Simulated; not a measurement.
# TaBe: candidate structures, part 2 of 4

Aim: relax 2 candidate structures of TaBe by the same steps and rank them by energy.

DFT PBE, scalar-relativistic, plane waves, PAW. The steps go on from the part before.

## (4) The relaxation (candidate A)

Contents of input.yaml:

```yaml
crystal:
  lattice:
    - [0.0, 3.0645775676, 3.0645775676]
    - [3.0645775676, 0.0, 3.0645775676]
    - [3.0645775676, 3.0645775676, 0.0]
  atoms:
    - { symbol: Ta, position: [0.0, 0.0, 0.0] }
    - { symbol: Ta, position: [0.25, 0.25, 0.25] }
    - { symbol: Be, position: [0.5, 0.5, 0.5] }
    - { symbol: Be, position: [0.75, 0.75, 0.75] }
basis:
  ecutwfc: 420
kpoints:
  mp_grid: { grid: [14, 14, 14] }
hamiltonian:
  xc: pbe
scf:
  occupations: { method: gaussian, width: 0.1 }
output:
  forces: true
  stress: true
  eigenvalues: true
relax:
  adjacent_minimum: "off"
  f_tol: 0.01
  max_steps: 80
  cell: { stress_tol: 0.05 }
```

Command:

```
$ dft run input.yaml --threads 1 --pin off --max-ram 2560MiB --backend cpu --events-out ev --progress --plain --runs-dir out
```

Standard output:

```text
Warning: RAYON_NUM_THREADS=1 ignored (pool sized by the plan → 1); use --threads N
Engine: dft, aarch64-unknown-linux-gnu
Pseudopotentials: kind: paw
Pseudopotential: Ta, paw, valence charge 13, recommended cutoff 420 eV (normal), Ta.paw
Pseudopotential: Be, paw, valence charge 2, recommended cutoff 420 eV (normal), Be.paw
Functional definition: PBE
  parameter kappa = 0.804
  parameter beta = 0.06672455060314922
  exchange = pbe_x(kappa = kappa, mu = beta*pi^2/3)
  correlation = pbe_c(beta = beta)
Crystal: 4 atoms, lattice volume = 57.563 Å³
Basis set: ecut = 420 eV, 1139 PW (Γ), exchange–correlation on 60×60×60 points (8 copies of the dense FFT grid, shifted against one another)
Bands: 19, of which v1, the nominal top of the filled ones, is band 15 counted from 1 (14 counted from 0)
Symmetry: 48 space group operations
Space group: Fd-3m (ITA 227), of the structure as read, at distance tolerance 3.9e-5 Å
k-points: 104 of 2744
Non-local potential: Ta, projectors of the file, l = 0: 3, l = 1: 2, l = 2: 2, l = 3: 1
Non-local potential: Be, projectors of the file, l = 0: 2, l = 1: 2, l = 2: 1
PAW form: soft (Blöchl's): semilocal exchange-correlation on the pseudo side does not see the compensation charge
PAW one-centre angular grid: Ta, 590 points (default); XC on 64 Gauss nodes
PAW one-centre angular grid: Be, 110 points (default); XC on 64 Gauss nodes
Initial density: superposition of atomic densities (neutral atoms: chi_scale 0, normalization atom), corrected by the library's trained network
Initial wavefunctions: pseudopotential atomic-orbital guess
Functional: x = pbe(κ = 0.804, μ = 0.2195149727645171), c = pbe(β = 0.06672455060314922)
SCF iter   1: F=—  HF=-20047.704245 eV  |F-HF|=—  |Δ(HF+E_count)|=         —  Δρ=7.59e-3  dr2=5.77e-2  ethr=1.77e-3  ⟨swp⟩=5.5  Hψ=9861  notcnv=0
preconditioner: auto → Kerker (q_TF=auto, 2.447 Å⁻¹)  [metal: Δε(μ)=0.002 eV  Ē_g=4.650 eV  σ=0.100 eV  W_gap=0.01  n_scr=14 (ndim 8)  ℏωp=18.3 eV  f_vac=0.000  D(μ)=3.49/eV (n_scr^D=26)]
SCF iter   2: F=—  HF=-20047.694247 eV  |F-HF|=—  |Δ(HF+E_count)|=   1.00e-2  Δρ=4.00e-3  dr2=1.58e-2  ethr=1.92e-4  ⟨swp⟩=1.0  Hψ=2809  notcnv=0
SCF iter   3: F=—  HF=-20047.690714 eV  |F-HF|=—  |Δ(HF+E_count)|=   3.53e-3  Δρ=3.09e-4  dr2=2.73e-5  ethr=5.27e-5  ⟨swp⟩=2.0  Hψ=2718  notcnv=0
SCF iter   4: F=—  HF=-20047.690725 eV  |F-HF|=—  |Δ(HF+E_count)|=   1.03e-5  Δρ=5.96e-5  dr2=1.32e-6  ethr=9.10e-8  ⟨swp⟩=2.4  Hψ=3444  notcnv=0
iter 5 did not close the SCF: its close was put off for the readings that it lacked (scf_convergence_deferred on its scf_iter line)
SCF iter   5: F=-20047.690725 eV  HF=-20047.690725 eV  |F-HF|=1.33e-8  |Δ(HF+E_count)|=   2.49e-7  Δρ=8.31e-6  dr2=3.91e-8  ethr=4.40e-9  ⟨swp⟩=2.0  Hψ=2670  notcnv=0
SCF iter   6: F=-20047.690725 eV  HF=-20047.690725 eV  |F-HF|=8.37e-11  |Δ(HF+E_count)|=   2.23e-9  Δρ=1.12e-6  dr2=5.16e-10  ethr=1.30e-10  ⟨swp⟩=2.3  Hψ=6989  notcnv=0
SCF 1 converged in 6 iterations: F = -20047.690725 eV  dr2 = 5.16e-10
relax step   1: F+E_penalty+E_count = -20047.69072476 eV  Δ(F+E_penalty+E_count) = +0.000e0 eV  max|allowed force component| = 8.095e-18 eV/Å  Δτ_max = 0.0000 Å  P = +0.291 GPa  Ω = 57.563 Å³  (6 SCF iters, dr2 threshold 1.00e-7 eV, accepted)
Crystal: 4 atoms, lattice volume = 57.837 Å³
Initial density: handed on by an earlier stage of this run
Initial wavefunctions: those handed on with the density
iter 1 solved again at ethr=5.76e-8 eV; its pass at ethr=3.10e-3 eV (dr2=1.73e-5 eV) is discarded
SCF iter   1: F=—  HF=-20047.690574 eV  |F-HF|=—  |Δ(HF+E_count)|=         —  Δρ=1.48e-4  dr2=1.55e-5  ethr=5.76e-8  ⟨swp⟩=3.1  Hψ=13104  notcnv=0
preconditioner: auto → Kerker (q_TF=auto, 2.446 Å⁻¹)  [metal: Δε(μ)=0.002 eV  Ē_g=4.603 eV  σ=0.100 eV  W_gap=0.01  n_scr=14 (ndim 8)  ℏωp=18.3 eV  f_vac=0.000  D(μ)=3.72/eV (n_scr^D=50)]
SCF iter   2: F=—  HF=-20047.690578 eV  |F-HF|=—  |Δ(HF+E_count)|=   4.38e-6  Δρ=8.28e-5  dr2=4.47e-6  ethr=5.17e-8  ⟨swp⟩=1.1  Hψ=2037  notcnv=0
iter 3 did not close the SCF: its close was put off for the readings that it lacked (scf_convergence_deferred on its scf_iter line)
SCF iter   3: F=-20047.690577 eV  HF=-20047.690577 eV  |F-HF|=3.49e-8  |Δ(HF+E_count)|=   7.11e-7  Δρ=1.26e-5  dr2=9.49e-8  ethr=1.49e-8  ⟨swp⟩=2.0  Hψ=2702  notcnv=0
iter 4 did not close the SCF: its close was put off for the readings that it lacked (scf_convergence_deferred on its scf_iter line)
SCF iter   4: F=-20047.690577 eV  HF=-20047.690577 eV  |F-HF|=7.20e-10  |Δ(HF+E_count)|=   2.64e-8  Δρ=2.27e-6  dr2=2.48e-9  ethr=3.16e-10  ⟨swp⟩=2.0  Hψ=2709  notcnv=0
iter 5 did not close the SCF: its close was put off for the readings that it lacked (scf_convergence_deferred on its scf_iter line)
SCF iter   5: F=-20047.690577 eV  HF=-20047.690577 eV  |F-HF|=1.46e-11  |Δ(HF+E_count)|=  5.82e-10  Δρ=3.77e-7  dr2=6.79e-11  ethr=8.26e-12  ⟨swp⟩=1.7  Hψ=2658  notcnv=0
SCF iter   6: F=-20047.690577 eV  HF=-20047.690577 eV  |F-HF|=3.64e-12  |Δ(HF+E_count)|=  3.64e-12  Δρ=4.38e-8  dr2=1.35e-12  ethr=1.00e-12  ⟨swp⟩=1.0  Hψ=4368  notcnv=0
SCF 2 converged in 6 iterations: F = -20047.690577 eV  dr2 = 1.35e-12
relax step   2: F+E_penalty+E_count = -20047.69057742 eV  Δ(F+E_penalty+E_count) = +1.473e-4 eV  max|allowed force component| = 8.825e-17 eV/Å  Δτ_max = 0.0000 Å  P = -0.366 GPa  Ω = 57.837 Å³  energy of the carried Pulay correction = -8.093e-5 eV  (6 SCF iters, dr2 threshold 2.12e-7 eV, rejected (line search))
Crystal: 4 atoms, lattice volume = 57.684 Å³
iter 1 solved again at ethr=1.81e-8 eV; its pass at ethr=3.10e-3 eV (dr2=5.44e-6 eV) is discarded
SCF iter   1: F=—  HF=-20047.690792 eV  |F-HF|=—  |Δ(HF+E_count)|=         —  Δρ=8.33e-5  dr2=4.88e-6  ethr=1.81e-8  ⟨swp⟩=3.1  Hψ=13076  notcnv=0
preconditioner: auto → Kerker (q_TF=auto, 2.447 Å⁻¹)  [metal: Δε(μ)=0.002 eV  Ē_g=4.614 eV  σ=0.100 eV  W_gap=0.01  n_scr=14 (ndim 8)  ℏωp=18.3 eV  f_vac=0.000  D(μ)=3.69/eV (n_scr^D=50)]
SCF iter   2: F=—  HF=-20047.690798 eV  |F-HF|=—  |Δ(HF+E_count)|=   6.13e-6  Δρ=4.62e-5  dr2=1.38e-6  ethr=1.63e-8  ⟨swp⟩=1.2  Hψ=2066  notcnv=0
SCF iter   3: F=—  HF=-20047.690798 eV  |F-HF|=—  |Δ(HF+E_count)|=   3.58e-7  Δρ=7.18e-6  dr2=3.14e-8  ethr=4.61e-9  ⟨swp⟩=2.0  Hψ=2700  notcnv=0
SCF iter   4: F=—  HF=-20047.690798 eV  |F-HF|=—  |Δ(HF+E_count)|=   8.45e-9  Δρ=1.30e-6  dr2=7.88e-10  ethr=1.05e-10  ⟨swp⟩=2.0  Hψ=2684  notcnv=0
iter 5 did not close the SCF: its close was put off for the readings that it lacked (scf_convergence_deferred on its scf_iter line)
SCF iter   5: F=-20047.690798 eV  HF=-20047.690798 eV  |F-HF|=7.28e-12  |Δ(HF+E_count)|=  1.82e-10  Δρ=2.12e-7  dr2=2.17e-11  ethr=2.63e-12  ⟨swp⟩=1.2  Hψ=2216  notcnv=0
SCF iter   6: F=-20047.690798 eV  HF=-20047.690798 eV  |F-HF|=1.46e-11  |Δ(HF+E_count)|=    0.00e0  Δρ=2.74e-8  dr2=6.23e-13  ethr=1.00e-12  ⟨swp⟩=3.0  Hψ=6602  notcnv=0
SCF 3 converged in 6 iterations: F = -20047.690798 eV  dr2 = 6.23e-13
relax step   3: F+E_penalty+E_count = -20047.69079846 eV  Δ(F+E_penalty+E_count) = -7.370e-5 eV  max|allowed force component| = 1.088e-16 eV/Å  Δτ_max = 0.0000 Å  P = -0.001 GPa  Ω = 57.684 Å³  energy of the carried Pulay correction = -3.580e-5 eV  (6 SCF iters, accepted)
Initial wavefunctions: pseudopotential atomic-orbital guess (no wavefunctions were taken with the density)
iter 1 solved again at ethr=6.68e-8 eV; its pass at ethr=3.10e-3 eV (dr2=2.00e-5 eV) is discarded
SCF iter   1: F=—  HF=-20047.690831 eV  |F-HF|=—  |Δ(HF+E_count)|=         —  Δρ=3.59e-6  dr2=8.26e-10  ethr=6.68e-8  ⟨swp⟩=3.0  Hψ=15078  notcnv=0
eigensolver tolerance schedule: the retry pair's looser diagonalisation over-reported the residual by 24244.15 of it (diagonalisation noise at 1.09 of the residual, at the tolerance the schedule requests for it); recorded, not acted on — ethr = c·dr2/N_el stays at c = 1.0e-1
preconditioner: auto → Kerker (q_TF=auto, 2.447 Å⁻¹)  [metal: Δε(μ)=0.002 eV  Ē_g=4.613 eV  σ=0.100 eV  W_gap=0.01  n_scr=14 (ndim 8)  ℏωp=18.3 eV  f_vac=0.000  D(μ)=3.69/eV (n_scr^D=50)]
SCF iter   2: F=—  HF=-20047.690838 eV  |F-HF|=—  |Δ(HF+E_count)|=   7.34e-6  Δρ=1.98e-6  dr2=2.75e-10  ethr=2.75e-12  ⟨swp⟩=3.2  Hψ=4525  notcnv=0
iter 3 did not close the SCF: its close was put off for the readings that it lacked (scf_convergence_deferred on its scf_iter line)
SCF iter   3: F=-20047.690838 eV  HF=-20047.690838 eV  |F-HF|=7.28e-12  |Δ(HF+E_count)|=  3.67e-10  Δρ=1.55e-7  dr2=4.65e-12  ethr=1.00e-12  ⟨swp⟩=2.2  Hψ=3554  notcnv=0
iter 4 did not close the SCF: its close was put off for the readings that it lacked (scf_convergence_deferred on its scf_iter line)
SCF iter   4: F=-20047.690838 eV  HF=-20047.690838 eV  |F-HF|=3.64e-12  |Δ(HF+E_count)|=  3.64e-12  Δρ=7.03e-8  dr2=1.03e-12  ethr=1.00e-12  ⟨swp⟩=1.0  Hψ=1976  notcnv=0
iter 5 did not close the SCF: its close was put off for the readings that it lacked (scf_convergence_deferred on its scf_iter line)
SCF iter   5: F=-20047.690838 eV  HF=-20047.690838 eV  |F-HF|=1.09e-11  |Δ(HF+E_count)|=  3.64e-12  Δρ=1.60e-8  dr2=6.85e-14  ethr=1.00e-12  ⟨swp⟩=1.0  Hψ=1976  notcnv=0
iter 6 did not close the SCF: its close was put off for the readings that it lacked (scf_convergence_deferred on its scf_iter line)
SCF iter   6: F=-20047.690838 eV  HF=-20047.690838 eV  |F-HF|=1.46e-11  |Δ(HF+E_count)|=  1.46e-11  Δρ=1.71e-9  dr2=1.47e-15  ethr=1.00e-12  ⟨swp⟩=1.0  Hψ=1976  notcnv=0
SCF iter   7: F=-20047.690838 eV  HF=-20047.690838 eV  |F-HF|=3.64e-12  |Δ(HF+E_count)|=  1.46e-11  Δρ=2.18e-10  dr2=1.91e-17  ethr=1.00e-12  ⟨swp⟩=1.0  Hψ=4368  notcnv=0
SCF 4 converged in 7 iterations: F = -20047.690838 eV  dr2 = 1.91e-17
relax step   4: F+E_penalty+E_count = -20047.69083821 eV  Δ(F+E_penalty+E_count) = -3.975e-5 eV  max|allowed force component| = 9.931e-17 eV/Å  Δτ_max = 0.0000 Å  P = -0.000 GPa  Ω = 57.684 Å³  stress off target by 2.58e-4 GPa  SCF on the basis re-selected at this cell (its energy is not comparable with the rows above)  (7 SCF iters)
basis re-selected at this cell: Δ(F+E_penalty+E_count) = -3.975e-5 eV, ΔP = +0.001 GPa vs the last step (what re-selecting the basis moved, of the pressure what is left beyond the Pulay correction that the steps carried, after the strain that the cell walked since its last selection, with what the two solves' SCF thresholds leave and, on support functions, any second-order correction that the steps lacked; it is no measure of the basis error at this ecutwfc). This SCF's stress stands 2.58e-4 GPa from its target on what of the cell is left free (relax.cell.stress_tol is 5.00e-2 GPa) and its largest allowed force component is 9.93e-17 eV/Å (relax.f_tol is 1.00e-2 eV/Å): within both
SCF converged after 7 iterations
Free energy (F): -20047.690838 eV
Harris-Foulkes:  -20047.690838 eV  (|F-HF|=3.64e-12)
Internal energy: -20047.672378 eV  (E = F + TS)
E sigma→0 (E₀):  -20047.681608 eV
Entropy (-TS):   -0.018460 eV (-4.615 meV/atom)
Fermi energy:    13.517549 eV
--- Per-component energies (eV) ---
  E_band       = -301.702288
  E_kinetic    = 769.817074
  E_local      = -1669.068124  (includes V_loc(G=0)·N_el)
  E_nonlocal   = 41.184104
  E_hartree    = 616.101455
  E_xc         = -474.025713
  E_vxc        = -446.609945  (∫ρ·V_xc dr)
  E_paw        = -16912.864689  (= ΣΔE_a)
  E_vpaw       = -229.228606  (= ΣTr[D̂ρ^β])
  E_aug_tail   = 0.000299  (compensation charges beyond the density's cutoff)
  E_ewald      = -2418.816783
  E_smearing   = -0.018460  (= −TS)
  E_closure    = 0.000000  (closes the sum)
  Σ components = -20047.690838   (vs F -20047.690838, Δ=0.00e0)
--- Forces (eV/Å), atoms counted from 1 ---
  atom   1  Ta     0.00000000     0.00000000     0.00000000
  atom   2  Ta    -0.00000000    -0.00000000    -0.00000000
  atom   3  Be     0.00000000     0.00000000     0.00000000
  atom   4  Be    -0.00000000    -0.00000000    -0.00000000
  max |Σ_I F_I| component: 2.83e-17 eV/Å
--- Stress (GPa, compression-positive) ---
       -0.000258       0.000000       0.000000
        0.000000      -0.000258       0.000000
        0.000000       0.000000      -0.000258
  P = ⅓ Tr σ = -0.0003 GPa (-0.003 kbar)
--- Band table (eV; the first three rows and the last of 104) ---
  k-point 0: bands = ["-53.6014", "-53.3535", "-20.4826", "-20.4826", "-20.4826", "-19.7170", "-19.7170", "-19.7170", "5.1477", "11.7403", "11.7403", "11.7403", "11.8837", "11.8837", "13.2573", "13.2573", "13.2573", "18.3699", "18.3699"]
  k-point 1: bands = ["-53.5991", "-53.3558", "-20.4875", "-20.4875", "-20.4825", "-19.7180", "-19.7119", "-19.7119", "5.2231", "11.4185", "11.4185", "11.7157", "12.2723", "12.2723", "13.0297", "13.2422", "13.2422", "18.4064", "18.4250"]
  k-point 2: bands = ["-53.5924", "-53.3627", "-20.5009", "-20.5009", "-20.4823", "-19.7208", "-19.6978", "-19.6978", "5.4454", "11.1133", "11.1133", "11.5821", "12.5582", "12.7377", "12.7377", "13.2331", "13.2331", "18.5011", "18.5911"]
  k-point 103: bands = ["-53.4784", "-53.4784", "-20.6646", "-20.6646", "-20.1083", "-20.1083", "-19.5319", "-19.5319", "8.8315", "8.8315", "10.4361", "10.4361", "12.3386", "12.3386", "13.7593", "13.7593", "15.5613", "15.5613", "17.0340"]
--- Relaxed structure (3 steps of the walk, 2 accepted, 1 SCFs on fresh bases) ---
  F+E_penalty+E_count = -20047.69083821 eV   max|allowed force component| = 9.931e-17 eV/Å   (the final SCF, on the basis selected at the relaxed cell)
  cell:  # Å, volume = 57.6841 Å³
    - [1.2738430082238976e-35, 3.0667282804718616, 3.0667282804718616]
    - [3.0667282804718616, 0.0, 3.0667282804718616]
    - [3.0667282804718616, 3.0667282804718616, 1.9107645123358462e-35]
  atoms:
    - { symbol: Ta, position: [7.93743865066066e-36, -5.973536304105444e-36, -3.518658370911426e-36] }
    - { symbol: Ta, position: [0.25, 0.25, 0.25] }
    - { symbol: Be, position: [0.5, 0.5, 0.5] }
    - { symbol: Be, position: [0.75, 0.75, 0.75] }
```

It took 23 s on 1 thread of Arm Neoverse V2, shared host; peak memory 0.39 GiB.

The steps of the relaxation:

| step | energy from step 1 (eV/cell) | largest force component (eV/Å) | pressure (GPa) | volume (Å³) |
| --- | --- | --- | --- | --- |
| 1 | 0.0000 | 0.0000 | 0.29 | 57.56 |
| 2 | 0.0001 | 0.0000 | -0.37 | 57.84 |
| 3 | -0.0001 | 0.0000 | 0.00 | 57.68 |
| 4 | -0.0001 | 0.0000 | 0.00 | 57.68 |

Step 1 is the start. Step 4 repeats the geometry before it on a plane-wave basis chosen anew for that cell, so its energy need not be comparable with the rows above. Step 2 was tried and not accepted.

Lengths and angles in the start's conventional setting:

|  | before | after | change |
| --- | --- | --- | --- |
| a (Å) | 6.129 | 6.133 | +0.1 % |
| b (Å) | 6.129 | 6.133 | +0.1 % |
| c (Å) | 6.129 | 6.133 | +0.1 % |
| volume (Å³/atom) | 14.39 | 14.42 | +0.2 % |
| shortest distance (Å) | 2.654 | 2.656 | +0.1 % |
| space group (0.01 Å) | Fd-3m | Fd-3m | same |

Forces and stress were held to the start's 48 operations: a distortion of lower symmetry was not tested.

## (5) Candidate B: zinc blende type (F-43m, No. 216)

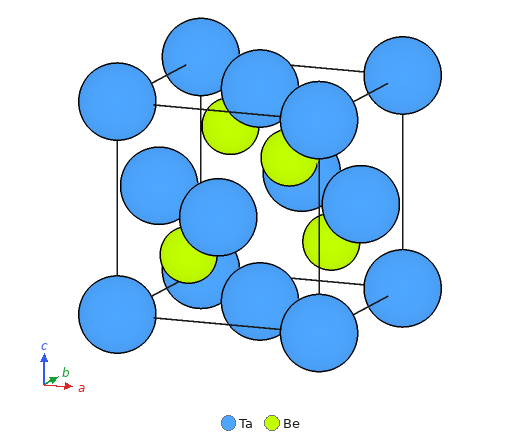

The start of candidate B, seen slightly off an axis (tantalum blue, beryllium green); 1×1×1 cells, with atoms on the faces drawn twice.

```cif
data_structure
_symmetry_space_group_name_H-M 'F-43m'
_symmetry_Int_Tables_number 216
_cell_length_a 4.7680
_cell_length_b 4.7680
_cell_length_c 4.7680
_cell_angle_alpha 90.000
_cell_angle_beta 90.000
_cell_angle_gamma 90.000
_cell_volume 108.40
loop_
_atom_site_label
_atom_site_type_symbol
_atom_site_symmetry_multiplicity
_atom_site_Wyckoff_symbol
_atom_site_fract_x
_atom_site_fract_y
_atom_site_fract_z
_atom_site_occupancy
Ta1 Ta 4 a 0.00000 0.00000 0.00000 1
Be1 Be 4 c 0.25000 0.25000 0.25000 1
```

## (6) Probe: one point at the start (candidate B)

Contents of input.yaml:

```yaml
crystal:
  lattice:
    - [0.0, 2.3840227859, 2.3840227859]
    - [2.3840227859, 0.0, 2.3840227859]
    - [2.3840227859, 2.3840227859, 0.0]
  atoms:
    - { symbol: Ta, position: [0.0, 0.0, 0.0] }
    - { symbol: Be, position: [0.75, 0.75, 0.75] }
basis:
  ecutwfc: 420
kpoints:
  mp_grid: { grid: [6, 6, 6] }
hamiltonian:
  xc: pbe
scf:
  occupations: { method: gaussian, width: 0.1 }
  lower_state_search: "off"
output:
  forces: true
  stress: true
  eigenvalues: true
```

Command:

```
$ dft run input.yaml --threads 1 --pin off --max-ram 2560MiB --backend cpu --events-out ev --progress --plain --runs-dir out
```

Standard output (excerpt; [...] marks lines left out):

```text
[...]
SCF converged after 6 iterations
Free energy (F): -10020.558341 eV
[...]
E sigma→0 (E₀):  -10020.557601 eV
Entropy (-TS):   -0.001479 eV (-0.739 meV/atom)
Fermi energy:    13.769817 eV
[...]
--- Forces (eV/Å), atoms counted from 1 ---
  atom   1  Ta    -0.00000000     0.00000000    -0.00000000
  atom   2  Be     0.00000000     0.00000000    -0.00000000
[...]
--- Stress (GPa, compression-positive) ---
       41.546503       0.000000      -0.000000
        0.000000      41.546503       0.000000
       -0.000000       0.000000      41.546503
  P = ⅓ Tr σ = 41.5465 GPa (415.465 kbar)
--- Band table (eV; the first three rows and the last of 16) ---
  k-point 0: bands = ["-53.1815", "-19.6908", "-19.6908", "-19.6908", "6.0771", "12.0950", "12.0950", "12.0950", "16.1217", "16.1217", "25.1735", "25.5819"]
[...]
```

Run time: 0.74 s. Hardware: 1 thread of Arm Neoverse V2, shared host; peak memory 0.26 GiB.

Read-out: pressure 41.5 GPa, largest force 0.00 eV/Å, gap on this mesh none (metal). Stress or forces are large, so a loose relaxation on a coarse mesh comes first.

[end of part 2 of 4]
